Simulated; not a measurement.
# Calculations on SnHCl₄

### Relaxation

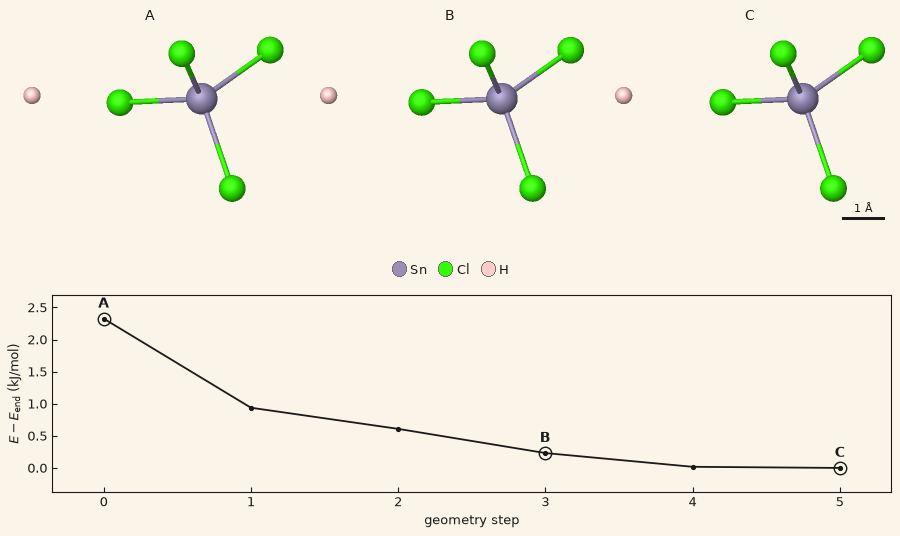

Frames of a relaxation of SnHCl$_{4}$ (multiplicity 2), marked on the history of the run. Style: ball-and-stick. Shown at a tilt.

The run was meant to prepare an end point of a later path (reaction) calculation, from a guessed geometry; whether the relaxed structure still is that end point isn't judged here.

The calculation used UKS B3LYP-D4/def2-SVP. (collinear spin; force threshold 0.03 eV/Å; at most 50 steps)

Question: What happens along the run?

Answer: The energy falls by 2.33 kJ/mol in 5 geometry steps. The largest force component goes from 0.66 to 0.0027 eV/Å. The largest move after the best rigid fit is that of the H atom, 0.24 Å. Largest moves by element: H 0.24 Å, Cl 0.09 Å, Sn 0.03 Å. Some distances before and after: Cl–Sn 2.389 → 2.337 Å. Cost: 19 s on 4 threads of Arm Neoverse V2 (shared host), peak memory 0.4 GiB. From step 0 to 3: the H atom moves most (0.10 Å), energy −2.09 kJ/mol. From step 3 to 5: the H atom moves most (0.14 Å), energy −0.23 kJ/mol.

Limits of the set-up: the start holds two separate molecules, 2.6 Å apart at their closest, whose relative position is a soft coordinate.

### Relaxation

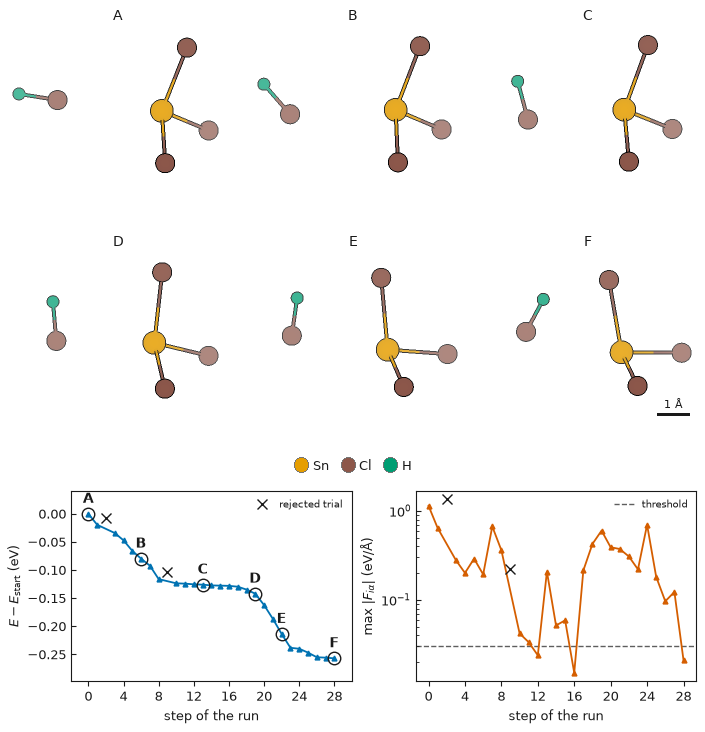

Frames of a relaxation of SnHCl4 (multiplicity 2), marked on the history of the run. A ball-and-stick model, seen at a tilt.

The run was meant to prepare an end point of a later path (reaction) calculation, from a guessed geometry; whether the relaxed structure still is that end point isn't judged here.

Level of theory: UKS B3LYP-D4/def2-SVP. Settings: collinear spin; force threshold 0.03 eV/Å; at most 50 steps.

Q: Describe the path.

A: The H atom moves most after the best rigid fit: 2.08 Å. Largest moves by element: H 2.08 Å, Cl 1.70 Å, Sn 0.66 Å. Near-neighbour distances that change, for instance: Cl–Sn 3.609 → 3.318 Å, Cl–Sn 2.390 → 2.425 Å, Cl–H 1.333 → 1.303 Å, Cl–Sn 2.390 → 2.396 Å. The energy falls by 0.257 eV in 26 accepted moves (28 points after the start). Largest force component: 1.1 eV/Å at the start, 0.021 eV/Å at the end. The line search rejected the trial steps at points 2, 9 of the run, counted from 0. The forces were under the threshold at step 12 (counted from 0), but the run went on from there. Cost: 82 s on 4 threads of Arm Neoverse V2, with other jobs on the host, peak memory 0.41 GiB. From step 0 to 6: Cl and H atoms move most (0.50 Å), energy −0.080 eV. From step 6 to 13: the H atom moves most (0.67 Å), energy −0.046 eV. From step 13 to 19: a Cl atom moves most (0.54 Å), energy −0.016 eV. From step 19 to 22: a Cl atom moves most (0.60 Å), energy −0.072 eV. From step 22 to 28: the H atom moves most (0.38 Å), energy −0.043 eV.

| step | E − E(0), eV | largest force component, eV/Å | note |
| --- | --- | --- | --- |
| 0 | 0.0000 | 1.1401 |  |
| 1 | -0.0194 | 0.6423 |  |
| 2 | -0.0070 | 1.3462 | rejected |
| 3 | -0.0341 | 0.2800 |  |
| 4 | -0.0471 | 0.2009 |  |
| 5 | -0.0658 | 0.2905 |  |
| 6 | -0.0797 | 0.1934 |  |
| 7 | -0.0922 | 0.6693 |  |
| 8 | -0.1160 | 0.3612 |  |
| 9 | -0.1042 | 0.2247 | rejected |
| 10 | -0.1235 | 0.0420 |  |
| 11 | -0.1241 | 0.0335 |  |
| 12 | -0.1253 | 0.0239 |  |
| 13 | -0.1259 | 0.2079 |  |
| 14 | -0.1272 | 0.0516 |  |
| 15 | -0.1276 | 0.0590 |  |
| 16 | -0.1280 | 0.0152 |  |
| 17 | -0.1295 | 0.2142 |  |
| 18 | -0.1346 | 0.4254 |  |
| 19 | -0.1420 | 0.5999 |  |
| 20 | -0.1623 | 0.3905 |  |
| 21 | -0.1868 | 0.3732 |  |
| 22 | -0.2136 | 0.3077 |  |
| 23 | -0.2381 | 0.2204 |  |
| 24 | -0.2398 | 0.6992 |  |
| 25 | -0.2467 | 0.1815 |  |
| 26 | -0.2550 | 0.0966 |  |
| 27 | -0.2556 | 0.1229 |  |
| 28 | -0.2569 | 0.0211 |  |

Limits of the set-up: the start holds two separate molecules, 3.6 Å apart at their closest, whose relative position is a soft coordinate.

### Path

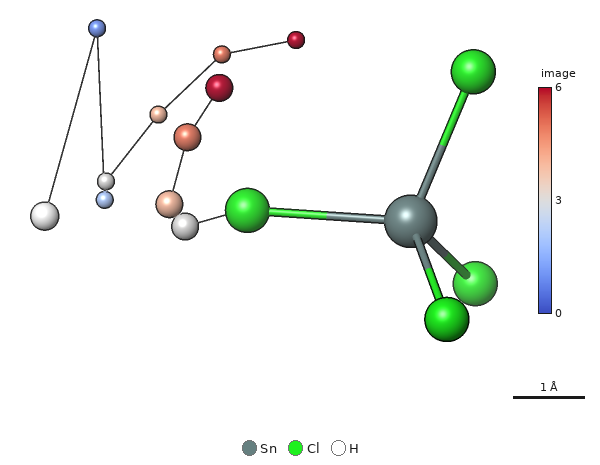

A nudged-elastic-band calculation for SnHCl4 (multiplicity 2), made up at the start of SnCl$_{4}$ and H. Images are numbered from 0 (start) to 6 (end). The start is drawn whole; smaller spheres mark the moving atoms (Cl, H) in the later images, joined by lines and coloured by the number of the image. A ball-and-stick model, seen face on.

Computed with UKS B3LYP-D4/def2-SVP. Set-up: 5 movable images; climbing image; force threshold 0.05 eV/Å; iteration limit 60; starting path through a guess of the saddle point.

**Describe the path and its energy.**

Breaking: Cl–Sn (2.34 → 3.32 Å). Forming: Cl–H (2.90 → 1.30 Å). The energy climbs by 0.07 eV to image 2 and then falls by 1.51 eV, so the end point sits at −1.44 eV. The band is converged.

Limits of the set-up: the start holds two separate molecules, 2.9 Å apart at their closest, whose relative position is a soft coordinate.

Cost: 5.6 min on 4 threads of Arm Neoverse V2, with other jobs on the host, peak memory 0.43 GiB.
